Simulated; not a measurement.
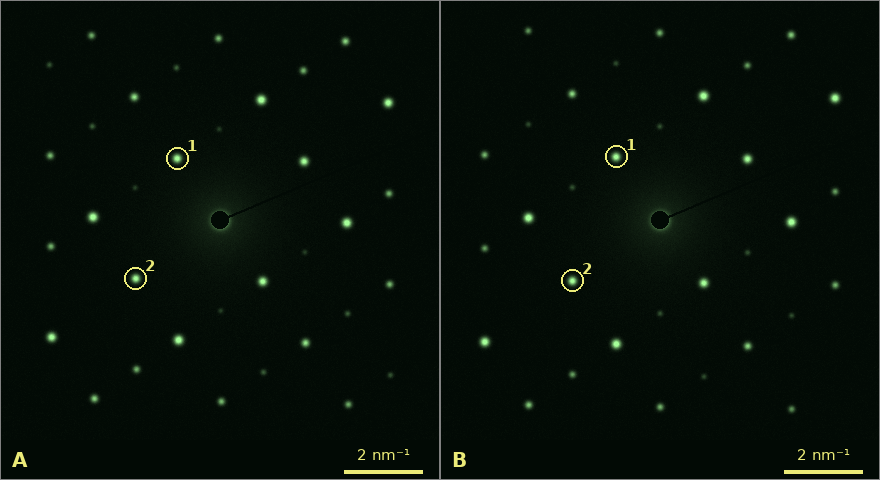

Kinematic electron diffraction patterns (300 kV, B = 0.5 Å², same scale) along [100] of the run's own cell, for the start and the end of one relaxation of NaIrF3 with DFT, PAW plane waves, pbe. k mesh 6×6×3. The start is a generated model structure, and the relaxation ends in the nearest stationary point of its symmetry, not necessarily the ground state. Spot 1 is 0 -1 0 and spot 2 is 0 0 -2 in both.

Start structure:

```
Na Ir F
1.0
     3.17024    0.00000    0.00000
     1.58512   -5.15723    0.00000
     0.00000    0.00000   -7.53601
Na Ir F
2 2 6
Direct
  0.74570 0.50860 0.75000
  0.25430 0.49140 0.25000
  0.00000 0.00000 0.00000
  0.00000 0.00000 0.50000
  0.08420 0.83160 0.75000
  0.91580 0.16840 0.25000
  0.62780 0.74440 0.05630
  0.37220 0.25560 0.55630
  0.37220 0.25560 0.94370
  0.62780 0.74440 0.44370
```

### Which pattern belongs to the start structure, and which to the relaxed one?

A is the start: its cell gives d(1) = 5.157 Å, d(2) = 3.768 Å and an angle of 90.0°. B is the relaxed structure, with d(1) = 5.029 Å (-2.5 %), d(2) = 3.622 Å (-3.9 %) and 90.0°.

### Summarise the relaxation behind the change.

The volume changed by +9.0 % to 13.44 Å³ an atom; with the mean shift removed, the atoms moved by up to 0.17 Å relative to the cell; the space group stayed Cmcm (No. 63); the free energy fell by 130 meV an atom. Relaxed cell: a = 3.689 Å, b = 5.356 Å, c = 7.243 Å, α = 90.00°, β = 90.00°, γ = 69.86°.

The run behind this (10 atoms in its input) took 85 s (wall time) on 2 threads (processor not recorded). Launch command: `dft run input.yaml --threads 2 --pin off --max-ram 2560MiB --backend cpu --events-out ev --progress --plain --runs-dir out`. The program was a development build.
